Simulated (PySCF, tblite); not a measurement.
# C4H13B2NO: geometry, infrared bands and NMR shifts

Wanted: the infrared bands and NMR shifts of C4H13B2NO (`CC(C)OBCBN`), by calculation.

Computed with tblite 0.8.0 and PySCF 2.14.0, with density-fitted response routines of our own, on a single molecule in the gas phase. Atoms count from 0, in the outputs and in this text.

## (1) The molecule as given

21 atoms, charge 0, multiplicity 1; geometry from: force field or distance geometry start.

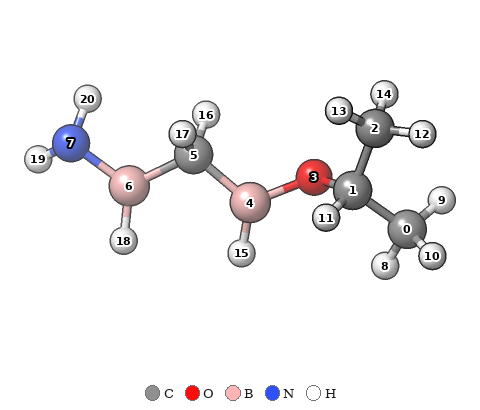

The starting geometry (carbon grey, oxygen red, boron pink, nitrogen blue, hydrogen white), atoms numbered.

## (2) Relaxing the molecule with GFN2-xTB

The job: settings as JSON, then the geometry in Å.

```
{"job": {"kind": "relax", "xc": "GFN2-xTB", "basis": "xTB"}, "charge": 0, "multiplicity": 1}
C     -2.836500    -0.955900     0.822300
C     -1.852600    -0.141000     0.011000
C     -2.365100     1.246000    -0.233600
O     -0.711000    -0.034200     0.798500
B      0.466700    -0.615200     0.167000
C      1.685800     0.324800    -0.125800
B      3.072900    -0.461300    -0.149100
N      4.331900     0.358800    -0.403200
H     -2.248700    -1.820900     1.233800
H     -3.293200    -0.371300     1.637400
H     -3.641800    -1.397000     0.206500
H     -1.621700    -0.650500    -0.944000
H     -3.485900     1.240200    -0.406400
H     -1.844900     1.659000    -1.124800
H     -2.223900     1.878500     0.668300
H      0.709800    -1.744500     0.483600
H      1.729600     1.097500     0.679000
H      1.625500     0.855200    -1.087400
H      3.128100    -1.633000    -0.161900
H      5.183200    -0.094500     0.000200
H      4.182700     1.276000     0.082600
```

Launch:

```console
$ OMP_NUM_THREADS=1 python probes_run.py task.json out
```

The driver reads the jobs from task.json and runs them one after another.

What it wrote:

```text
step      E/eV     max force
  0    -670.52649    3.399
  1    -671.08799    2.303
  2    -671.38050    1.744
  3    -671.51835    0.864
  4    -671.67329    0.965
  5    -671.72180    0.775
  6    -671.81663    0.845
  7    -671.86193    0.557
  8    -671.90221    0.483
  9    -671.93860    0.466
 10    -671.96656    0.435
 11    -671.98878    0.339
 12    -672.00904    0.353
 13    -672.03205    0.434
 14    -672.05590    0.462
 15    -672.07759    0.335
 16    -672.09251    0.259
 17    -672.10394    0.270
 18    -672.11431    0.266
 19    -672.12801    0.293
 20    -672.14766    0.372
 21    -672.17121    0.366
 22    -672.19068    0.279
 23    -672.20331    0.226
 24    -672.21256    0.203
 25    -672.22223    0.233
 26    -672.23263    0.240
 27    -672.24281    0.246
 28    -672.25265    0.242
 29    -672.26368    0.241
 30    -672.27766    0.303
 31    -672.29231    0.272
 32    -672.30410    0.208
 33    -672.31352    0.205
 34    -672.32267    0.239
 35    -672.33239    0.266
 36    -672.34319    0.244
 37    -672.35518    0.244
 38    -672.36701    0.291
 39    -672.37844    0.287
 40    -672.38692    0.219
 41    -672.39333    0.168
 42    -672.39773    0.174
 43    -672.40258    0.169
 44    -672.40755    0.159
 45    -672.41210    0.148
 46    -672.41563    0.120
 47    -672.41797    0.107
 48    -672.42007    0.109
 49    -672.42269    0.107
 50    -672.42586    0.135
 51    -672.42892    0.177
 52    -672.43199    0.156
 53    -672.43515    0.123
 54    -672.43815    0.115
 55    -672.44041    0.146
 56    -672.44240    0.109
 57    -672.44425    0.107
 58    -672.44575    0.119
 59    -672.44787    0.119
 60    -672.44999    0.112
 61    -672.45164    0.095
 62    -672.45292    0.081
 63    -672.45430    0.123
 64    -672.45599    0.123
 65    -672.45798    0.096
 66    -672.46017    0.112
 67    -672.46256    0.120
 68    -672.46532    0.137
 69    -672.46846    0.122
 70    -672.47185    0.152
 71    -672.47501    0.142
 72    -672.47774    0.140
 73    -672.48018    0.128
 74    -672.48290    0.126
 75    -672.48611    0.152
 76    -672.48845    0.134
 77    -672.49262    0.176
 78    -672.49634    0.167
 79    -672.49731    0.334
 80    -672.50203    0.118
 81    -672.50421    0.130
 82    -672.50743    0.107
 83    -672.50895    0.085
 84    -672.51081    0.092
 85    -672.51213    0.099
 86    -672.51370    0.100
 87    -672.51549    0.088
 88    -672.51772    0.138
 89    -672.52001    0.095
 90    -672.52221    0.096
 91    -672.52420    0.095
 92    -672.52581    0.122
 93    -672.52705    0.193
 94    -672.52918    0.101
 95    -672.53181    0.148
 96    -672.53403    0.134
 97    -672.53641    0.130
 98    -672.53829    0.085
 99    -672.54000    0.090
100    -672.54158    0.115
101    -672.54224    0.139
102    -672.54377    0.072
103    -672.54469    0.065
104    -672.54629    0.073
105    -672.54766    0.078
106    -672.54890    0.070
107    -672.54953    0.074
108    -672.55011    0.055
109    -672.55074    0.058
110    -672.55150    0.055
111    -672.55215    0.058
112    -672.55267    0.070
113    -672.55319    0.043
114    -672.55367    0.042
115    -672.55399    0.036
116    -672.55421    0.042
117    -672.55450    0.043
118    -672.55495    0.056
119    -672.55551    0.057
120    -672.55597    0.050
121    -672.55628    0.052
122    -672.55658    0.050
123    -672.55699    0.054
124    -672.55750    0.053
125    -672.55798    0.050
126    -672.55845    0.054
127    -672.55904    0.060
128    -672.55990    0.074
129    -672.56087    0.076
130    -672.56180    0.080
131    -672.56255    0.061
132    -672.56340    0.055
133    -672.56415    0.077
134    -672.56538    0.097
135    -672.56641    0.075
136    -672.56724    0.064
137    -672.56801    0.065
138    -672.56875    0.069
139    -672.56987    0.106
140    -672.57080    0.101
141    -672.57165    0.066
142    -672.57244    0.057
143    -672.57337    0.071
144    -672.57433    0.067
145    -672.57514    0.064
146    -672.57578    0.076
147    -672.57669    0.087
148    -672.57804    0.117
149    -672.57962    0.109
150    -672.58154    0.149
151    -672.58404    0.113
152    -672.58008    0.355
153    -672.58759    0.087
154    -672.58930    0.083
155    -672.59165    0.266
156    -672.59489    0.086
157    -672.59670    0.078
158    -672.59818    0.362
159    -672.60161    0.124
160    -672.60237    0.244
161    -672.60385    0.104
162    -672.60508    0.103
163    -672.60635    0.117
164    -672.60748    0.107
165    -672.60856    0.080
166    -672.60988    0.068
167    -672.61129    0.087
168    -672.61277    0.084
169    -672.61426    0.081
170    -672.61511    0.144
171    -672.61592    0.069
172    -672.61650    0.058
173    -672.61769    0.057
174    -672.61829    0.055
175    -672.61917    0.053
176    -672.61974    0.050
177    -672.62031    0.059
178    -672.62088    0.058
179    -672.62149    0.062
180    -672.62215    0.070
181    -672.62277    0.089
182    -672.62342    0.099
183    -672.62421    0.089
184    -672.62504    0.057
185    -672.62575    0.054
186    -672.62630    0.049
187    -672.62631    0.101
188    -672.62696    0.036
189    -672.62720    0.026
190    -672.62744    0.023
191    -672.62751    0.026
192    -672.62759    0.015
193    -672.62763    0.015
194    -672.62766    0.012
195    -672.62768    0.010
196    -672.62770    0.009
```

The steps of the relaxation: (not every step is listed)

```tsv
step	energy from step 0 (eV)	largest force (eV/Å)
0	0.0000	3.3995
1	-0.5615	2.3027
2	-0.8540	1.7443
3	-0.9919	0.8638
4	-1.1468	0.9654
5	-1.1953	0.7747
6	-1.2901	0.8447
7	-1.3354	0.5566
8	-1.3757	0.4830
26	-1.7061	0.2402
44	-1.8811	0.1592
62	-1.9264	0.0810
80	-1.9755	0.1177
98	-2.0118	0.0847
116	-2.0277	0.0423
134	-2.0389	0.0968
152	-2.0536	0.3548
170	-2.0886	0.1445
188	-2.1005	0.0362
191	-2.1010	0.0262
192	-2.1011	0.0154
193	-2.1011	0.0152
194	-2.1012	0.0122
195	-2.1012	0.0102
196	-2.1012	0.0088
```

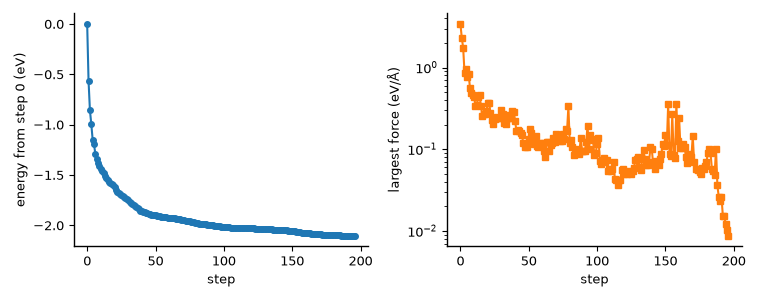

Energy and largest force along the relaxation.

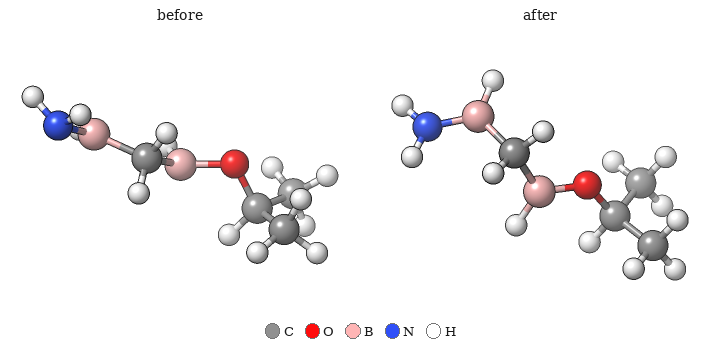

Before and after, at one scale.

Distances of close pairs at the start and the end, largest changes first:

```tsv
bond	before (Å)	after (Å)	change (Å)
B6–N7	1.524	1.384	-0.140
O3–B4	1.457	1.330	-0.127
C2–H12	1.134	1.087	-0.048
N7–H20	1.049	1.007	-0.042
N7–H19	1.045	1.006	-0.039
C0–H8	1.124	1.087	-0.037
C1–C2	1.499	1.529	+0.030
C5–H16	1.117	1.089	-0.028
```

The final coordinates are the input of the step that follows.

## (3) Infrared spectrum with GFN2-xTB

The job: settings as JSON, then the geometry in Å.

```
{"job": {"kind": "ir", "xc": "GFN2-xTB", "basis": "xTB"}, "charge": 0, "multiplicity": 1}
C     -2.305281    -1.098610     1.040186
C     -1.785118    -0.217658    -0.094235
C     -2.753912     0.924942    -0.399232
O     -0.541505     0.330183     0.292143
B      0.572872     0.288653    -0.433325
C      1.882101     0.950265     0.166655
B      2.897753    -0.167733     0.656358
N      3.920341    -0.583522    -0.178252
H     -1.592849    -1.891949     1.251964
H     -2.434488    -0.501503     1.939238
H     -3.258988    -1.541432     0.765374
H     -1.651219    -0.829346    -1.001065
H     -3.723958     0.529977    -0.688400
H     -2.364076     1.536478    -1.209693
H     -2.872527     1.551367     0.481378
H      0.585104    -0.244760    -1.496482
H      1.610156     1.599260     0.997362
H      2.353952     1.565923    -0.600175
H      2.806165    -0.672050     1.712776
H      4.590145    -1.296488     0.056929
H      4.056411    -0.215055    -1.105271
```

What it wrote:

```text
mode    cm-1     km/mol
  1      20.4      1.63
  2      41.1      4.23
  3      69.9      3.25
  4      88.2      0.68
  5     160.7      1.88
  6     175.8      0.01
  7     221.0      0.35
  8     228.5      0.44
  9     313.9      1.51
 10     353.6      0.61
 11     412.9      1.85
 12     431.5      1.21
 13     478.7      2.69
 14     553.3      5.51
 15     605.3    210.66
 16     751.7     16.31
 17     779.2     32.08
 18     815.3     18.10
 19     829.6     14.91
 20     865.7     37.64
 21     892.7     32.13
 22     939.0      1.22
 23     953.6     21.92
 24     969.5      0.84
 25    1002.5     46.25
 26    1068.9     37.94
 27    1096.0     64.68
 28    1099.5     18.25
 29    1136.2    260.17
 30    1142.8     14.81
 31    1158.7     28.03
 32    1177.5     18.86
 33    1317.3    576.16
 34    1320.1     32.66
 35    1325.6    139.68
 36    1364.9     83.15
 37    1391.5      9.98
 38    1404.1      1.01
 39    1475.1      0.91
 40    1483.5      1.11
 41    1484.5      1.95
 42    1488.5      0.88
 43    1499.8      4.31
 44    1546.2     96.78
 45    2447.1    215.40
 46    2598.1    178.11
 47    2842.3     73.42
 48    2977.0     65.45
 49    3010.0     44.34
 50    3036.7     18.79
 51    3040.4     11.01
 52    3042.1      3.31
 53    3045.2     37.50
 54    3045.9     62.66
 55    3047.7     41.42
 56    3477.3      0.33
 57    3514.3      3.01
```

Which atoms move in the most intense modes:

```tsv
cm⁻¹	km/mol	atoms
605	210.7	H20 46 %, N7 22 %, H19 22 %
1136	260.2	H16 24 %, H17 15 %, C5 14 %, C1 10 %
1317	576.2	B4 30 %, H11 26 %, O3 22 %
1326	139.7	H11 51 %, B4 18 %
1365	83.2	B6 52 %, N7 13 %
1546	96.8	H20 39 %, H19 38 %, N7 18 %
2447	215.4	H15 93 %
2598	178.1	H18 92 %
```

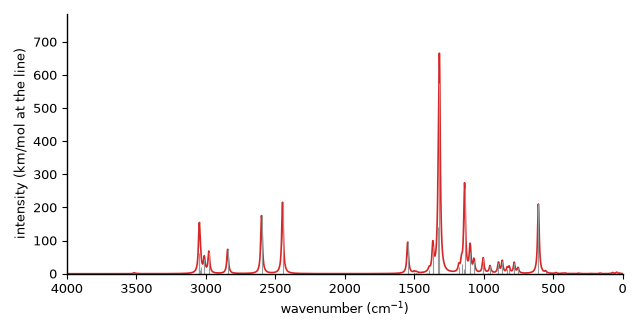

The infrared spectrum from these modes, unscaled. Lines are broadened to a width of 14 cm⁻¹ (Lorentzian).

## (4) NMR shieldings: PBE0/pcSseg-1

The job, as its differences from that of step 3:

```diff
@@ -1,2 +1,2 @@
-{"job": {"kind": "ir", "xc": "GFN2-xTB", "basis": "xTB"}, "charge": 0, "multiplicity": 1}
+{"job": {"kind": "nmr", "xc": "PBE0", "basis": "pcSseg-1"}, "charge": 0, "multiplicity": 1}
 C     -2.305281    -1.098610     1.040186
```

Method: GIAO PBE0/pcSseg-1 NMR shielding, non-relativistic, gas phase.

What it wrote:

```text
coarse grid: 16728 points
cycle   1  E = -339.4014376207  dE =  7.355e-01  |g| = 7.429e-01  |ddm| = 3.758e+00
cycle   2  E = -339.3104780440  dE =  9.096e-02  |g| = 1.029e+00  |ddm| = 1.483e+00
cycle   3  E = -339.5181149284  dE = -2.076e-01  |g| = 1.596e-01  |ddm| = 9.665e-01
cycle   4  E = -339.5229418912  dE = -4.827e-03  |g| = 3.496e-02  |ddm| = 1.279e-01
cycle   5  E = -339.5231970298  dE = -2.551e-04  |g| = 8.509e-03  |ddm| = 3.111e-02
cycle   6  E = -339.5232131564  dE = -1.613e-05  |g| = 2.932e-03  |ddm| = 8.520e-03
cycle   7  E = -339.5232149443  dE = -1.788e-06  |g| = 7.868e-04  |ddm| = 2.332e-03
final grid: 159288 points
cycle   8  E = -339.5754252939  dE = -4.798e-05  |g| = 1.240e-02  |ddm| = 2.923e-02
cycle   9  E = -339.5753991093  dE =  2.618e-05  |g| = 1.736e-02  |ddm| = 1.905e-02
cycle  10  E = -339.5754575801  dE = -5.847e-05  |g| = 2.078e-03  |ddm| = 1.136e-02
cycle  11  E = -339.5754584908  dE = -9.107e-07  |g| = 2.103e-04  |ddm| = 1.950e-03
cycle  12  E = -339.5754584988  dE = -7.951e-09  |g| = 8.880e-05  |ddm| = 2.261e-04
cycle  13  E = -339.5754585005  dE = -1.778e-09  |g| = 2.866e-05  |ddm| = 8.562e-05
cycle  14  E = -339.5754585007  dE = -1.673e-10  |g| = 9.015e-06  |ddm| = 2.237e-05
converged SCF energy = -339.5754585007

GIAO shielding tensors (ppm)
atom      isotropic    diamagn.    paramagn.     s11        s22        s33       span
  0 C      159.725     247.817     -88.092    141.825    151.966    185.385     43.559
  1 C      108.160     240.221    -132.061     82.327     85.988    156.166     73.840
  2 C      158.717     247.860     -89.142    139.622    151.054    185.477     45.855
  3 O       90.359     401.027    -310.667    -71.788     69.956    272.910    344.699
  4 B       53.569     197.076    -143.507     14.918     54.675     91.114     76.197
  5 C      158.927     257.499     -98.572    117.230    175.117    184.433     67.203
  6 B       60.447     196.106    -135.659     18.766     44.095    118.480     99.714
  7 N      151.968     315.240    -163.272     56.676    193.333    205.894    149.218
  8 H       30.271      31.249      -0.978     26.422     28.404     35.987      9.565
  9 H       30.180      30.513      -0.333     27.506     28.516     34.518      7.012
 10 H       30.664      29.268       1.396     26.680     28.371     36.942     10.262
 11 H       27.460      32.291      -4.831     25.677     26.943     29.761      4.084
 12 H       30.661      28.846       1.815     26.666     28.329     36.989     10.323
 13 H       30.371      30.669      -0.298     26.530     28.586     35.997      9.468
 14 H       30.227      30.161       0.066     27.533     28.665     34.482      6.949
 15 H       26.387      34.611      -8.224     24.996     25.349     28.816      3.820
 16 H       30.461      34.449      -3.988     27.380     29.906     34.098      6.719
 17 H       31.078      33.675      -2.597     27.920     30.358     34.955      7.035
 18 H       26.846      31.479      -4.633     25.620     26.092     28.826      3.206
 19 H       27.484      27.968      -0.484     22.982     23.940     35.529     12.547
 20 H       27.620      31.425      -3.805     23.317     26.059     33.484     10.167
```

Wall time 40 s (1 thread of Arm Neoverse V1, shared host); peak memory 0.92 GiB.

Shifts follow as δ = σ(reference) − σ, with reference shieldings (ppm) from runs at the same level and on the same kind of geometry: 1H TMS 31.72, 13C TMS 186.9, 15N NH3 267.7, 17O H2O 336.1, 11B BF3·OEt2 100.1. The references are single molecules in the gas phase, so shifts against H2O, NH3, PH3, H3PO4 or CFCl3 are not on the usual liquid scales and can be off by tens of ppm. Atoms listed in one row are averaged.

```tsv
atoms	environment	σ (ppm)	δ (ppm)	δ scaled to CDCl3
C1	sp3 CH bonded to O	108.2	78.8	75.0
C5	sp3 CH2 bonded to 2 B	158.9	28.0	25.4
C0, C2	methyl carbon	159.2	27.7	25.1
H15	hydrogen on a boron bonded to C, O	26.39	5.33	–
H18	hydrogen on a boron bonded to C, N	26.85	4.87	–
H11	hydrogen on an sp3 CH bonded to O	27.46	4.26	4.12
H19, H20	hydrogen on a nitrogen bonded to B	27.55	4.17	–
H8, H9, H10, H12, H13, H14	hydrogen on a methyl carbon	30.40	1.32	1.35
H16, H17	hydrogen on an sp3 CH2 bonded to 2 B	30.77	0.95	1.00
O3	oxygen bonded to C, B	90.4	245.7	–
B4	boron bonded to C, O, H	53.6	46.5	–
B6	boron bonded to C, N, H	60.4	39.6	–
N7	nitrogen bonded to B, 2 H	152.0	115.8	–
```

The scaled column applies a straight-line fit of computed shieldings to shifts measured in CDCl3 (root-mean-square error 0.16 ppm for H, 1.9 ppm for C).

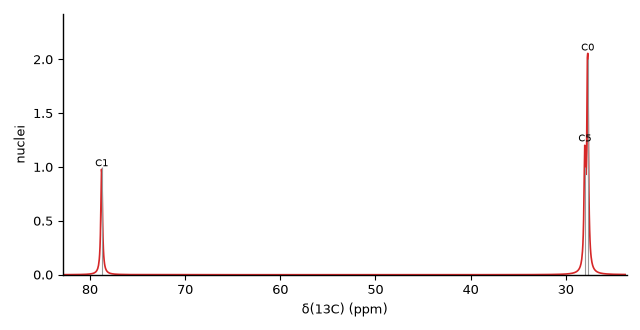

13C lines at the computed shifts, without couplings. Lines are broadened to a width of 0.20 ppm (Lorentzian).

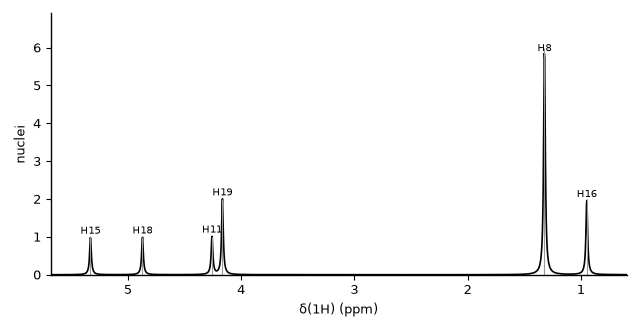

1H lines at the computed shifts, without couplings. Lines are broadened to a width of 0.02 ppm (Lorentzian).

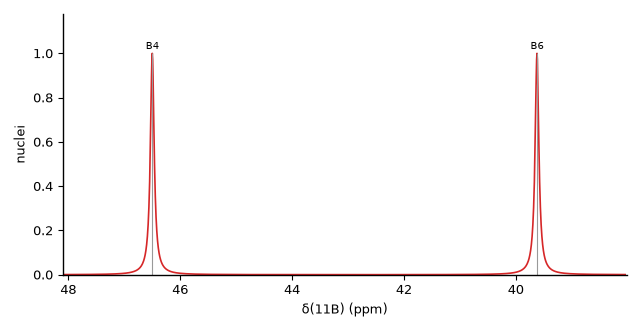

11B lines at the computed shifts, without couplings. Lines are broadened to a width of 0.08 ppm (Lorentzian).

The run also stored atomic charges by several schemes (e):

```tsv
atoms	Mulliken	IAO	Hirshfeld	ESP fit
C0, C2	-0.22	-0.43	-0.12	-0.61
C1	-0.06	0.11	0.06	0.65
O3	-0.45	-0.36	-0.14	-0.48
B4	0.42	0.27	0.18	0.52
C5	-0.63	-0.56	-0.22	-0.62
B6	0.26	0.14	0.13	0.51
N7	-0.44	-0.53	-0.23	-0.97
```

IAO charges:

C0 -0.43; C1 0.11; C2 -0.43; O3 -0.36; B4 0.27; C5 -0.56; B6 0.14; N7 -0.53; H8 0.15; H9 0.15; H10 0.14; H11 0.12; H12 0.14; H13 0.14; H14 0.15; H15 -0.04; H16 0.16; H17 0.15; H18 -0.01; H19 0.27; H20 0.26

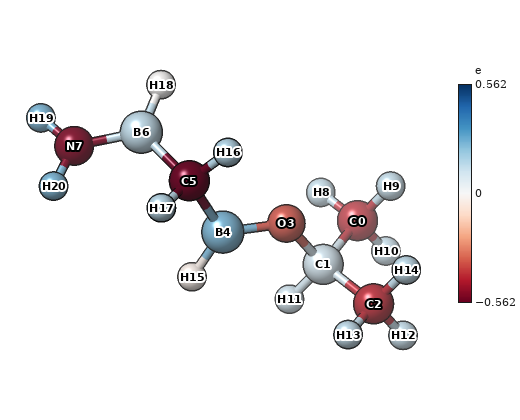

IAO charges, as colours on the atoms.

Mayer bond orders: C0–C1 1.04, C1–C2 1.04, C1–O3 0.83, O3–B4 1.27, B4–C5 0.99, C5–B6 0.98, B6–N7 1.38.

## (5) Outcome

| quantity | value |
| --- | --- |
| strongest single infrared mode (GFN2-xTB) | 1317 cm⁻¹, 576 km/mol |
| zero-point energy (GFN2-xTB) | 110.2 kcal/mol |
| 13C shifts against TMS (PBE0/pcSseg-1, means over atoms taken as alike) | 78.8, 28.0, 27.7 ppm |
| 1H shifts against TMS (PBE0/pcSseg-1, means over atoms taken as alike) | 5.33, 4.87, 4.26, 4.17, 1.32, 0.95 ppm |
| 17O shifts against H2O (PBE0/pcSseg-1) | 245.7 ppm |
| 11B shifts against BF3·OEt2 (PBE0/pcSseg-1) | 46.5, 39.6 ppm |
| 15N shifts against NH3 (PBE0/pcSseg-1) | 115.8 ppm |

In words: Over 196 steps the energy fell by 2.101 eV; of the close pairs, B6–N7 changed most, 1.524 to 1.384 Å. All 57 modes are real, so the xTB geometry is a minimum. GFN2-xTB is a fitted tight-binding method: band positions and strengths are rough. Its intensities can rank the bands wrongly. At PBE0/pcSseg-1: The largest span, 345 ppm, is at O3, where the paramagnetic term is -311 ppm.
